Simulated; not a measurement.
**B$_{2}$Cl$_{2}$: one change and its effect**

System: B$_{2}$Cl$_{2}$, multiplicity 3.
Method of run 1: UKS r2SCAN-D4/def2-TZVP.

The geometry: r2SCAN-D4/def2-TZVP start. Text and figures count atoms from 1; the logs count them from 0 in places.

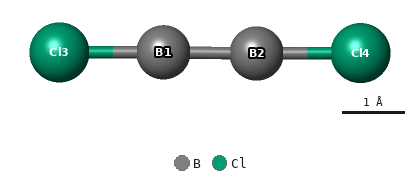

**Figure 1.** The input geometry (ball-and-stick view, seen on its broad side; atoms are numbered from 1 in the order of the input). Bond lengths as drawn: B–B 1.51 Å and B–Cl 1.68 Å.

## The input, run 1
```yaml
crystal:
  periodic: [false, false, false]
  atoms:
    - {symbol: B, position_ang: [-0.430452, -0.615622, -0.056039]}
    - {symbol: B, position_ang: [0.433181, 0.613970, 0.053560]}
    - {symbol: Cl, position_ang: [-1.377034, -2.000179, -0.167492]}
    - {symbol: Cl, position_ang: [1.374316, 2.001831, 0.169971]}
basis:
  gaussian: {orbitals: def2-TZVP}
magnetization: {spin_polarized: true, initial_magnetization: 2}
hamiltonian: {xc: r2scan, dispersion: d4}
scf: {lower_state_search: "off"}
output: {orbitals: {seedname: orbitals}}
relax: {f_tol: 0.02, max_steps: 100}
```

Command:
```bash
dft run in.yaml --threads 2 --pin off --events-out ev --progress --plain --max-ram 4352MiB
```

Hardware: 2 threads of AMD EPYC, 54 GiB of memory available, shared host.

## Output (run 1)
```
Functional definition: r2SCAN
  parameter k0 = 0.174
  parameter k1 = 0.065
  parameter a1 = 4.9479
  exchange = r2scan_x(k0 = k0, k1 = k1, a1 = a1)
  correlation = r2scan_c
these checks for a lower state are left out or cut short: stability, starts, cluster_reference, orbital_swaps, neighbouring_geometries, increment
850 factors; their error is unknown
mean field evaluation 1: about -26389.8341 eV, gradient 3.0e1 eV
mean field evaluation 2: about -26381.3165 eV, gradient 4.7e1 eV
mean field evaluation 4: about -26395.7012 eV, gradient 1.2e0 eV
mean field evaluation 8: about -26395.7026 eV, gradient 9.0e-2 eV
mean field evaluation 16: about -26395.7026 eV, gradient 1.2e-4 eV
mean field -26395.70262676 eV, -970.0241798836 hartree, gradient 9.0e-6 eV, S^2 2.009289; 0 other end points of the search recorded, 0 dependent functions left out
the calculation of the forces begins
reference -26395.70263967 eV, -970.0241803580 hartree; 23, 21 occupied and 113, 115 virtual orbitals, 850 factors
relax step   1: F+E_penalty+E_count = -26395.72673440 eV  Δ(F+E_penalty+E_count) = +0.000e0 eV  max|allowed force component| = 4.077e-1 eV/Å  Δτ_max = 0.0000 Å  (15 SCF iters, accepted)
these checks for a lower state are left out or cut short: stability, starts, cluster_reference, orbital_swaps, neighbouring_geometries, increment
850 factors; their error is unknown
mean field -26395.70484863 eV, -970.0242615357 hartree, gradient 4.3e-6 eV, S^2 2.009257; 0 other end points of the search recorded, 0 dependent functions left out
the calculation of the forces begins
reference -26395.70486152 eV, -970.0242620096 hartree; 23, 21 occupied and 113, 115 virtual orbitals, 850 factors
relax step   2: F+E_penalty+E_count = -26395.72896116 eV  Δ(F+E_penalty+E_count) = -2.227e-3 eV  max|allowed force component| = 1.425e-1 eV/Å  Δτ_max = 0.0035 Å  (22 SCF iters, accepted)
these checks for a lower state are left out or cut short: stability, starts, cluster_reference, orbital_swaps, neighbouring_geometries, increment
850 factors; their error is unknown
mean field evaluation 32: about -26395.7054 eV, gradient 1.2e-6 eV
mean field -26395.70540160 eV, -970.0242818571 hartree, gradient 4.3e-6 eV, S^2 2.009292; 0 other end points of the search recorded, 0 dependent functions left out
the calculation of the forces begins
reference -26395.70541449 eV, -970.0242823309 hartree; 23, 21 occupied and 113, 115 virtual orbitals, 850 factors
relax step   3: F+E_penalty+E_count = -26395.72950034 eV  Δ(F+E_penalty+E_count) = -5.392e-4 eV  max|allowed force component| = 8.360e-3 eV/Å  Δτ_max = 0.0030 Å  (22 SCF iters, accepted)
Total energy: -26395.72951323 eV, -970.0251679433 hartree
Atom 0 at    -0.427884    -0.612275    -0.054513 Å, force     0.007061    -0.007255     0.004153 eV/Å
Atom 1 at     0.428857     0.611686     0.053634 Å, force    -0.008360     0.008100    -0.002947 eV/Å
Atom 2 at    -1.377964    -2.002684    -0.168604 Å, force    -0.003151    -0.000135    -0.001871 eV/Å
Atom 3 at     1.377002     2.003273     0.169483 Å, force     0.004450    -0.000709     0.000665 eV/Å
Dipole moment:    -0.000026     0.000003     0.000017 e Å
Checks for a lower state left out: stability, starts, cluster_reference, orbital_swaps, neighbouring_geometries, increment
```

Run 2 used a changed input.

## The two runs side by side

| quantity | run 1 | run 2 |
| --- | --- | --- |
| outcome | converged | converged |
| total energy (hartree) | −970.025168 | −969.840105 |
| HOMO (eV) | −5.40 | −5.82 |
| LUMO (eV) | −3.28 | −7.16 |
| dipole moment (D) | 0.00 | 0.78 |
| ⟨S²⟩ | 2.009 | 6.010 |
| largest force (eV/Å) | 0.012 | 0.005 |
| basis functions | 136 | 136 |
| wall time (shared host) | 3.3 s | 48 s |

Which change of the input explains these differences?

The change (lines with − go, lines with + come):
```diff
-magnetization: {spin_polarized: true, initial_magnetization: 2}
+magnetization: {spin_polarized: true, initial_magnetization: 4}
```

With the same method and basis, run 2 lies 116.1 kcal/mol higher. The HOMO goes from −5.40 to −5.82 eV. The LUMO goes from −3.28 to −7.16 eV. Where the LUMO lies below the HOMO, the two belong to different spins, or the levels aren't filled from the bottom. The dipole moment goes from 0.00 to 0.78 D. On the same kind of shared host run 2 took about 15 times as long.

## Output, shortened to warnings, some set-up lines, iterations and results (run 2)
```
[...]
mean field evaluation 1: about -26376.2982 eV, gradient 4.1e1 eV
mean field evaluation 2: about -26340.5432 eV, gradient 7.8e1 eV
mean field evaluation 4: about -26386.1666 eV, gradient 9.6e0 eV
mean field evaluation 8: about -26386.7900 eV, gradient 5.1e0 eV
mean field evaluation 16: about -26386.9836 eV, gradient 1.2e-2 eV
[... 14 lines ...]
relax step  10: F+E_penalty+E_count = -26390.68255062 eV  Δ(F+E_penalty+E_count) = -4.400e-2 eV  max|allowed force component| = 3.796e-1 eV/Å  Δτ_max = 0.1613 Å  (175 SCF …
relax step  11: F+E_penalty+E_count = -26390.69323182 eV  Δ(F+E_penalty+E_count) = -1.068e-2 eV  max|allowed force component| = 3.931e-2 eV/Å  Δτ_max = 0.1130 Å  (44 SCF …
mean field evaluation 192: about -26390.6714 eV, gradient 1.7e-5 eV
relax step  12: F+E_penalty+E_count = -26390.69357126 eV  Δ(F+E_penalty+E_count) = -3.394e-4 eV  max|allowed force component| = 2.989e-2 eV/Å  Δτ_max = 0.0361 Å  (53 SCF …
relax step  13: F+E_penalty+E_count = -26390.69367657 eV  Δ(F+E_penalty+E_count) = -1.053e-4 eV  max|allowed force component| = 4.624e-3 eV/Å  Δτ_max = 0.0195 Å  (52 SCF …
Total energy: -26390.69369138 eV, -969.8401049035 hartree
Atom 0 at    -0.176693    -1.053373    -0.050306 Å, force    -0.000447     0.004552     0.000229 eV/Å
Atom 1 at     1.257946    -0.558814     0.069282 Å, force    -0.002493    -0.004624    -0.000394 eV/Å
Atom 2 at    -1.771770    -1.585870    -0.182633 Å, force     0.003891     0.000317     0.000241 eV/Å
Atom 3 at     0.690528     3.198058     0.163657 Å, force    -0.000952    -0.000244    -0.000076 eV/Å
Dipole moment:    -0.159052    -0.024875    -0.012191 e Å
Checks for a lower state left out: stability, starts, cluster_reference, orbital_swaps, neighbouring_geometries, increment
```
